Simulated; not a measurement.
**Run report: Re, single-point calculation**

Re (2 atoms in the cell), computed with DFT, PBE, all-electron LAPW, scalar-relativistic, no spin polarisation.

Figures and captions count atoms from 1; the log counts them from 0 in places.

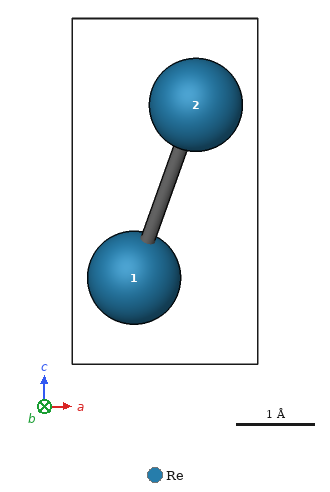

**Figure 1.** The input geometry (ball-and-stick view of the cell of the calculation, along the b axis; atoms are numbered from 1 in the order of the input). Near neighbours in the crystal (not all of them lie inside the picture): Re has 12 Re at 2.75 to 2.78 Å.

## Input
```yaml
crystal:
  lattice:
    - [2.7755008372, 0.0, 0.0]
    - [-1.3877504186, 2.4036542333, 0.0]
    - [0.0, 0.0, 4.4818222194]
  atoms:
    - { symbol: Re, position: [0.3333333333, 0.6666666667, 0.25] }
    - { symbol: Re, position: [0.6666666667, 0.3333333333, 0.75] }
kpoints:
  mp_grid: { grid: [21, 21, 12] }
scf:
  occupations: { method: fermi_dirac, width: 0.05 }
hamiltonian:
  xc: pbe
  pseudopotentials: { kind: all_electron, lapw: { basis_error: 0.0005 } }
output:
  forces: true
  stress: true
  eigenvalues: true
```

Run on 1 thread of Arm Neoverse V2, 24 GiB of memory available, shared host.

Launched with:
```bash
dft run input.yaml --threads 1 --pin off --max-ram 3072MiB --backend cpu --events-out ev --progress --plain --runs-dir out
```

## What the program printed
```
LAPW: plane waves up to 8.859 Å⁻¹, error target 5.0e-4 eV per atom; small_component_spin mean_spin; Re in spheres of 1.377 Å, 45 of its electrons in bands, Dirac shells [] (how accurate: hamiltonian.pseudopotentials.lapw.basis_error, Limitations)
Engine: dft, aarch64-unknown-linux-gnu
Pseudopotentials: kind: all_electron
Pseudopotential: Re, LAPW, valence charge 45, lapw/all_electron/scalar/gaussian/Re, Koelling and Harmon's equation, gaussian nucleus
Functional definition: PBE
  parameter kappa = 0.804
  parameter beta = 0.06672455060314922
  exchange = pbe_x(kappa = kappa, mu = beta*pi^2/3)
  correlation = pbe_c(beta = beta)
Crystal: 2 atoms, lattice volume = 29.900 Å³
Basis set: ecut = 298.98129524497307 eV, 337 PW (Γ), exchange–correlation at level 2
Bands: 54, of which v1, the nominal top of the filled ones, is band 45 counted from 1 (44 counted from 0)
Symmetry: 24 space group operations
Space group: P63/mmc (ITA 194), of the structure as read, at distance tolerance 3.1e-5 Å
k-points: 336 of 5292
Non-local potential: Re, projectors of the file, none
Initial density: superposition of atomic densities (chi_scale 0.1, normalization cell)
Initial wavefunctions: plane waves of lowest kinetic energy (no species holds an atomic orbital)
Functional: x = pbe(κ = 0.804, μ = 0.2195149727645171), c = pbe(β = 0.06672455060314922)
iter 1 solved again at ethr=1.33e-4 eV; its pass at ethr=1.00e-1 eV (dr2=1.20e-1 eV) is discarded
SCF iter   1: F=—  HF=-908306.306572 eV  |F-HF|=—  |Δ(HF+E_count)|=         —  Δρ=2.94e-2  dr2=1.20e-1  ethr=1.33e-4  ⟨swp⟩=3.0  Hψ=110963  notcnv=0
preconditioner: auto → Kerker (q_TF=auto, 3.278 Å⁻¹)  [metal: Δε(μ)=0.009 eV  Ē_g=36.533 eV  σ=0.050 eV  W_gap=0.04  n_scr=22 (ndim 8)  ℏωp=49.9 eV  f_vac=0.000  D(μ)=1.55/eV (n_scr^D=22)]
SCF iter   2: F=—  HF=-908305.952476 eV  |F-HF|=—  |Δ(HF+E_count)|=   3.54e-1  Δρ=1.29e-2  dr2=2.93e-2  ethr=1.33e-4  ⟨swp⟩=2.2  Hψ=56180  notcnv=0
SCF iter   3: F=—  HF=-908305.934243 eV  |F-HF|=—  |Δ(HF+E_count)|=   1.82e-2  Δρ=8.49e-3  dr2=1.47e-2  ethr=3.26e-5  ⟨swp⟩=2.0  Hψ=53241  notcnv=0
SCF iter   4: F=—  HF=-908305.931466 eV  |F-HF|=—  |Δ(HF+E_count)|=   2.78e-3  Δρ=4.88e-3  dr2=5.77e-3  ethr=1.63e-5  ⟨swp⟩=2.0  Hψ=52164  notcnv=0
iter 5 solved again at ethr=5.47e-7 eV; its pass at ethr=6.41e-6 eV (dr2=4.92e-4 eV) is discarded
SCF iter   5: F=—  HF=-908305.931866 eV  |F-HF|=—  |Δ(HF+E_count)|=   3.99e-4  Δρ=1.29e-3  dr2=4.92e-4  ethr=5.47e-7  ⟨swp⟩=2.0  Hψ=89644  notcnv=0
SCF iter   6: F=—  HF=-908305.931906 eV  |F-HF|=—  |Δ(HF+E_count)|=   3.99e-5  Δρ=2.97e-4  dr2=1.92e-5  ethr=5.46e-7  ⟨swp⟩=2.0  Hψ=53246  notcnv=0
SCF iter   7: F=—  HF=-908305.931906 eV  |F-HF|=—  |Δ(HF+E_count)|=   4.50e-7  Δρ=7.78e-5  dr2=1.80e-6  ethr=2.14e-8  ⟨swp⟩=2.0  Hψ=53245  notcnv=0
SCF iter   8: F=—  HF=-908305.931906 eV  |F-HF|=—  |Δ(HF+E_count)|=   2.75e-7  Δρ=1.97e-5  dr2=1.15e-7  ethr=2.01e-9  ⟨swp⟩=2.0  Hψ=53245  notcnv=0
SCF iter   9: F=-908305.931906 eV  HF=-908305.931906 eV  |F-HF|=1.63e-9  |Δ(HF+E_count)|=   1.99e-8  Δρ=4.48e-6  dr2=4.56e-9  ethr=1.27e-10  ⟨swp⟩=2.0  Hψ=53247  notcnv=0
SCF 1 converged in 9 iterations: F = -908305.931906 eV  dr2 = 4.56e-9
```

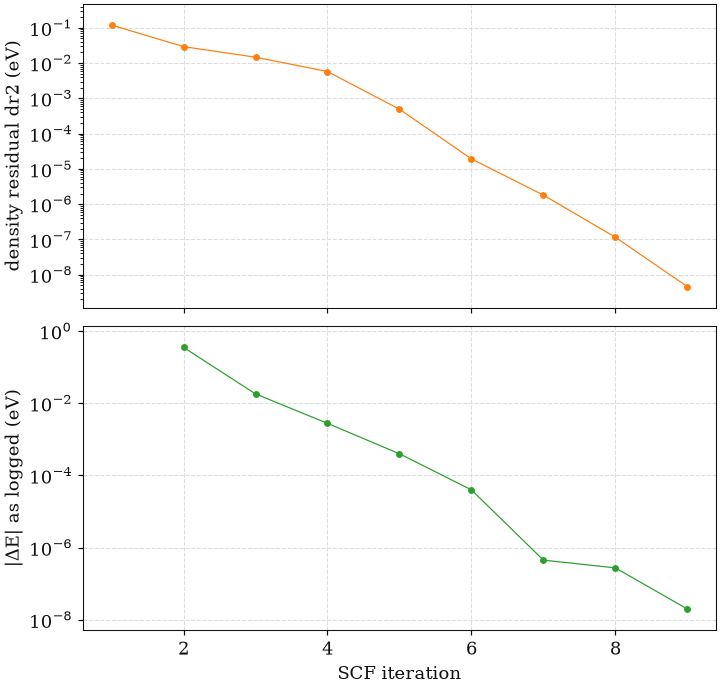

**Figure 2.** Convergence of the self-consistent field: density residual dr2 and size of the energy change against the SCF iteration. The residual falls at every step.

```
SCF converged after 9 iterations
Free energy (F): -908305.931906 eV
Harris-Foulkes:  -908305.931906 eV  (|F-HF|=1.63e-9)
Internal energy: -908305.918291 eV  (E = F + TS)
E sigma→0 (E₀):  -908305.925098 eV
Entropy (-TS):   -0.013615 eV (-6.807 meV/atom)
Fermi energy:    30.254004 eV
--- Per-component energies (eV) ---
  E_band       = -9455.612858
  E_kinetic    = 1020677.832743
  E_xc         = -18089.941160
  E_electrostatic = -1910893.809874  (all electrons and nuclei)
  E_smearing   = -0.013615  (= −TS)
  E_closure    = 0.000000  (closes the sum)
  E_atoms      = -908282.845560  (free atoms, spherical and without spin; not in F)
  Σ components = -908305.931906   (vs F -908305.931906, Δ=0.00e0)
  Basis errors (estimates in eV, not in F): energy 1.1e-4 per atom: plane waves 9.8e-5 (5.0e-5 summed), levels above the bands 1.6e-117, relativity 3.9e-8, radial functions 1.3e-5, core shells 9.6e-9; eigenvalues (radial functions only) 1.1e-6; not estimated: angular momenta, meshes, grids; target (lapw.basis_error) 5.0e-4; muffin-tin radii Re 1.377 Å
--- Forces (eV/Å), atoms counted from 1 ---
  atom   1  Re    -0.00000000    -0.00000000     0.00000000
  atom   2  Re    -0.00000000     0.00000000    -0.00000000
  max |Σ_I F_I| component: 5.55e-17 eV/Å
--- Stress (GPa, compression-positive) ---
        0.086769       0.000000      -0.000000
        0.000000       0.086769       0.000000
       -0.000000       0.000000       0.114073
  P = ⅓ Tr σ = 0.0959 GPa (0.959 kbar)
--- Band table (eV; the first three rows and the last of 336) ---
  k-point 0: bands = ["-410.8691", "-410.8691", "-410.8691", "-410.8691", "-410.8680", "-410.8680", "-219.2510", "-219.2510", "-219.2510", "-219.2510", "-219.2507", "-219.2507", "-219.2506", "-219.2506", "-219.2498", "-219.2498", "-49.5333", "-49.4185", "-12.0099", "-11.0100", "-11.0100", "-10.8420", "-10.8420", "-10.8222", "-6.6544", "-6.6543", "-6.6528", "-6.6451", "-6.6451", "-6.6428", "-6.6428", "-6.6424", "-6.6424", "-6.6361", "-6.6278", "-6.6278", "-6.6242", "-6.6229", "20.5058", "23.7515", "28.7296", "28.7296", "28.7297", "29.5475", "29.5475", "30.4568", "30.4568", "30.8352", "33.5682", "33.5682", "40.0298", "43.6743", "45.6532", "47.1740"]
  k-point 1: bands = ["-410.8691", "-410.8691", "-410.8691", "-410.8691", "-410.8680", "-410.8680", "-219.2510", "-219.2510", "-219.2510", "-219.2510", "-219.2507", "-219.2507", "-219.2506", "-219.2506", "-219.2498", "-219.2498", "-49.5314", "-49.4205", "-11.9909", "-11.0072", "-11.0072", "-10.8449", "-10.8449", "-10.8439", "-6.6556", "-6.6529", "-6.6528", "-6.6466", "-6.6466", "-6.6429", "-6.6429", "-6.6409", "-6.6409", "-6.6363", "-6.6276", "-6.6276", "-6.6242", "-6.6229", "20.5883", "23.7557", "28.6801", "28.6862", "28.6862", "29.4951", "29.4951", "30.5753", "30.5753", "30.5937", "33.5788", "33.5788", "40.3796", "43.4611", "46.0706", "46.8824"]
  k-point 2: bands = ["-410.8691", "-410.8691", "-410.8691", "-410.8691", "-410.8680", "-410.8680", "-219.2510", "-219.2510", "-219.2510", "-219.2510", "-219.2507", "-219.2507", "-219.2506", "-219.2506", "-219.2498", "-219.2498", "-49.5257", "-49.4262", "-11.9350", "-10.9989", "-10.9989", "-10.9070", "-10.8534", "-10.8534", "-6.6564", "-6.6533", "-6.6510", "-6.6485", "-6.6485", "-6.6443", "-6.6443", "-6.6381", "-6.6381", "-6.6369", "-6.6271", "-6.6271", "-6.6242", "-6.6230", "20.8307", "23.7570", "28.5409", "28.5937", "28.5937", "29.3530", "29.3530", "29.9850", "30.8883", "30.8883", "33.5895", "33.5895", "41.3214", "43.1238", "46.2008", "46.9884"]
  k-point 335: bands = ["-410.8691", "-410.8691", "-410.8691", "-410.8691", "-410.8680", "-410.8680", "-219.2509", "-219.2509", "-219.2509", "-219.2509", "-219.2507", "-219.2507", "-219.2507", "-219.2507", "-219.2498", "-219.2498", "-49.3981", "-49.3981", "-11.7692", "-11.7692", "-11.5222", "-11.5222", "-11.0392", "-11.0392", "-6.6508", "-6.6508", "-6.6456", "-6.6456", "-6.6429", "-6.6429", "-6.6394", "-6.6394", "-6.6379", "-6.6379", "-6.6368", "-6.6368", "-6.6331", "-6.6331", "25.8050", "25.8050", "26.6097", "26.6097", "28.1434", "28.1434", "30.3352", "30.3352", "33.5574", "33.5574", "39.6334", "39.6334", "40.4277", "40.4277", "42.6824", "42.6824"]
```

## Summary

```json
{"quantity": "outcome", "value": "converged"}
{"quantity": "space group (tolerance 0.01 Å)", "value": "P6₃/mmc (194)"}
{"quantity": "electrons in bands (core shells apart)", "value": "90"}
{"quantity": "free energy", "value": "−908305.9319 eV"}
{"quantity": "Fermi energy", "value": "30.254 eV"}
{"quantity": "pressure", "value": "0.10 GPa"}
{"quantity": "largest force (length of the vector)", "value": "under 0.001 eV/Å"}
{"quantity": "wall time", "value": "2.4 min"}
{"quantity": "peak memory", "value": "1.4 GiB"}
```

## Remarks

Spin–orbit coupling is left out, which matters for Re.
